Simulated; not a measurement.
# Is the response still linear at 0.25 V/Å? BiBr3 bilayer, AB

The dipole of a slab grows in proportion to a weak field along its normal. Does the weak-field slope carry to a strong field?

**Method.** Plane waves with PAW datasets (the program's set soft_2), PBE-D3(BJ); atoms held at their relaxed places, 18 Å of vacuum, dipole correction, cell area 44.37 Å², 12×12 k-points, smearing 0.05 eV. Without field the slab has a gap of 2.86 eV.

```tsv
run	field (V/Å)	dipole (e·Å)
run 1	−0.03	−0.07165
run 2	0.00	0.00000
run 3	0.03	0.07165
run 4	0.25	?
```

**Question.** What value belongs in the row marked “?”, and how far can the other rows tell?

A least-squares line through the 3 rows shown has slope 2.388333 and intercept 0.000000; no row lies more than 0.00001 e·Å off it. A perfect conductor with that slope would be 180.95 × 2.38833 / 44.37 = 9.74 Å thick. At 0.25 it gives 2.388333 × 0.25 + 0.000000 = 0.59708 e·Å, beyond the rows fitted. Rounding and scatter of the rows alone allow about ±0.00004 e·Å there.

The run itself gives 0.59723 e·Å: a miss of +0.00015 e·Å. That is under 1 % of the induced dipole, so the response is still linear.

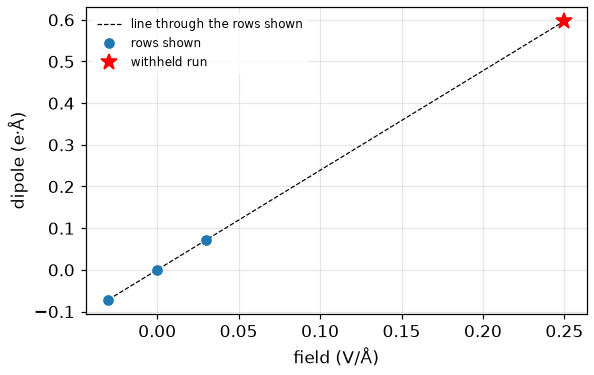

The fit and the withheld run.

Caveats: Ions are held, so this is the electronic response. Of the series that stay linear within 1 %, this collection keeps about one in seven, and it keeps all that bend. Spin-orbit coupling is left out, which changes the bands of elements this heavy.

Measured cost of this study's runs, whether or not they are used above (PBE-D3(BJ), BiBr3, 16 atoms, cutoff 420 eV), all on 4 threads of Arm Neoverse V1, shared host:

| run | k-mesh | runs | wall time |
| --- | --- | --- | --- |
| cell relaxation | 6×6×1 | 1 | 5 min |
| SCF, bands and DOS | 12×12×1 | 2 | 4.3 to 4.5 min each |
| SCF and bands | 12×12×1 | 4 | 3.9 to 4 min each |
| relaxation of atoms | 6×6×1 | 2 | 2.3 min each |

[Logs are printed without paths, hosts, clocks, repeated set-up lines and the standing remarks that a program may print on its own settings, such as how far it seeks lower states.]
